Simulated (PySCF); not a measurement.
# C₅H₁₃B₂N (SMILES BN(B)CC1CCC1): what the fields show

```xyz
21

B     2.1808   -0.5848    1.4356
N     1.7940    0.2506    0.3668
B     2.2974    1.5592    0.1932
C     0.8205   -0.2426   -0.6074
C    -0.5722    0.3144   -0.3262
C    -1.7099   -0.2314   -1.2097
C    -2.5218   -0.5597    0.0526
C    -1.2966   -0.2291    0.9192
H     1.7808   -1.6858    1.4929
H     2.9153   -0.1761    2.2462
H     1.9814    2.1810   -0.7500
H     3.0353    2.0003    0.9831
H     1.1239    0.0590   -1.6152
H     0.7863   -1.3343   -0.5694
H    -0.5250    1.4050   -0.3317
H    -2.1632    0.4849   -1.8916
H    -1.4179   -1.1150   -1.7740
H    -2.8878   -1.5818    0.1243
H    -3.3544    0.1217    0.2139
H    -1.4632    0.4897    1.7188
H    -0.8125   -1.1083    1.3383
```

Geometry: GFN2-xTB.

All numbers below come from PBE0/pcSseg-1, SCF density, gas phase, non-relativistic in PySCF.

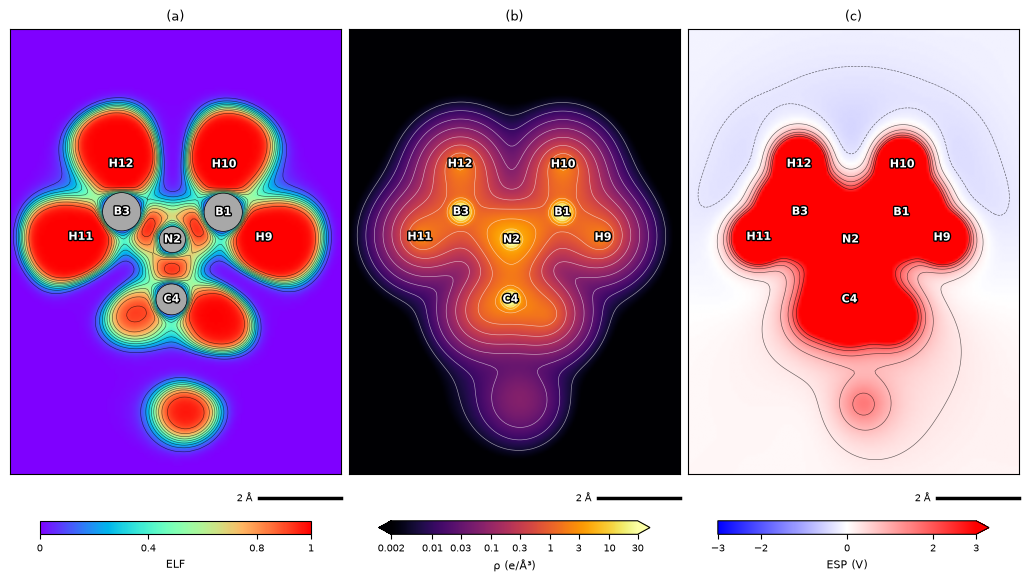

Figure 1. (a) electron localisation function; (b) electron density; (c) molecular electrostatic potential on the plane of atoms N2, B3 and H12. Grey discs cover the atomic cores in the ELF map.

**Read the bonding off the picture.**

The plane passes through B, N, C and H nuclei. B–N (1.41 Å): the density is about 1.9 e/Å³ at the midpoint; the ELF peaks at about 0.95 between the atoms; a short, strongly polar bond. C–N (1.46 Å): the density is about 1.9 e/Å³ at the midpoint; the ELF peaks at about 0.95 between the atoms; localised, covalent bonding. B–H (1.17 Å): the density is about 1.3 e/Å³ at the midpoint; the ELF climbs to about 1 towards the hydrogen, as it does in any bond to H; a covalent bond by its length. In this plane, outside the dense part of the molecule, the potential is most negative (−0.5 V) near H10.

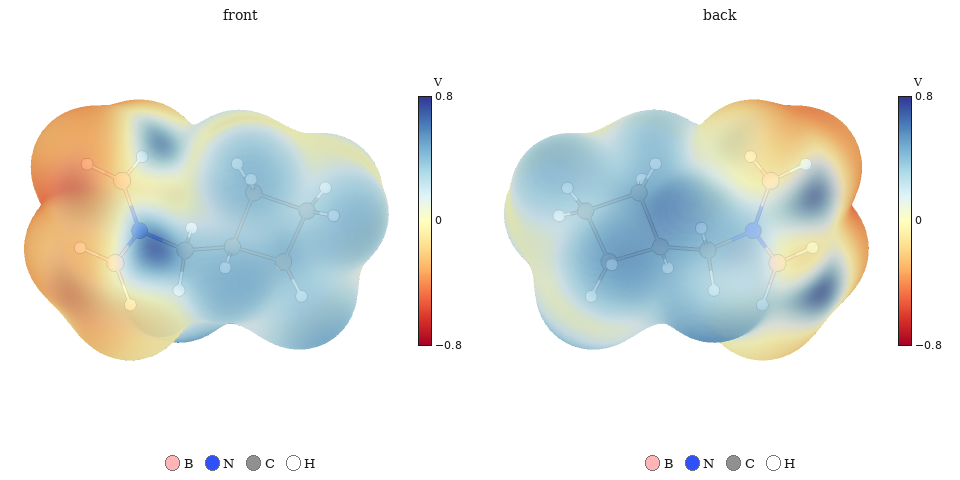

Figure 2. The electrostatic potential painted on the density surface at 0.001 e/bohr³, seen from the front and from behind; the colour scale runs from red (negative) to blue (positive).

**Where is the surface potential most negative and most positive?**

The most negative region (about −0.5 V, or −12 kcal/mol for a unit charge) lies over H10 and H12, the most positive (about +0.6 V, or +14 kcal/mol for a unit charge) over B1, B3 and H14.

**How polar is the molecule by this calculation?**

Its dipole moment is 1.64 D.

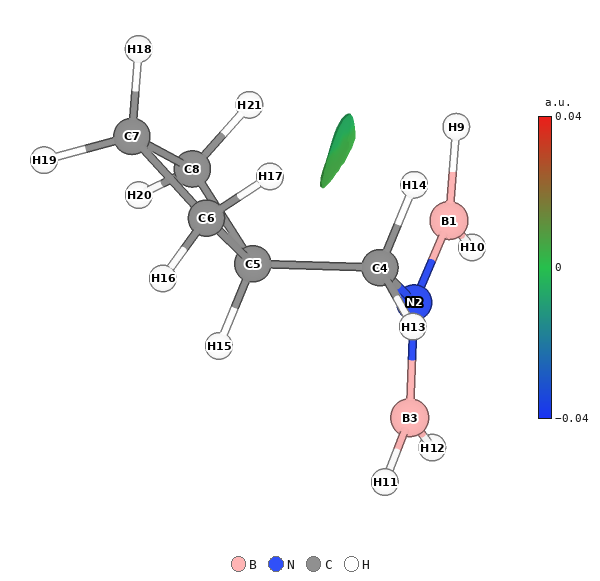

Figure 3. Non-covalent interaction (NCI) plot: the surface where the reduced density gradient is 0.4, for densities under 0.05 a.u., coloured by sign(λ₂)ρ; seen at an oblique angle.

**Identify the weak interactions.**

Between H21 and C8 on one side and B1 and H9 on the other: a weak contact (green).

The PBE0/pcSseg-1 NMR shielding run behind this (21 atoms in its input) took 66 s of wall time on one thread of Arm Neoverse V1, with a peak memory of 0.89 GiB. The host was shared with other jobs, which can slow a run.
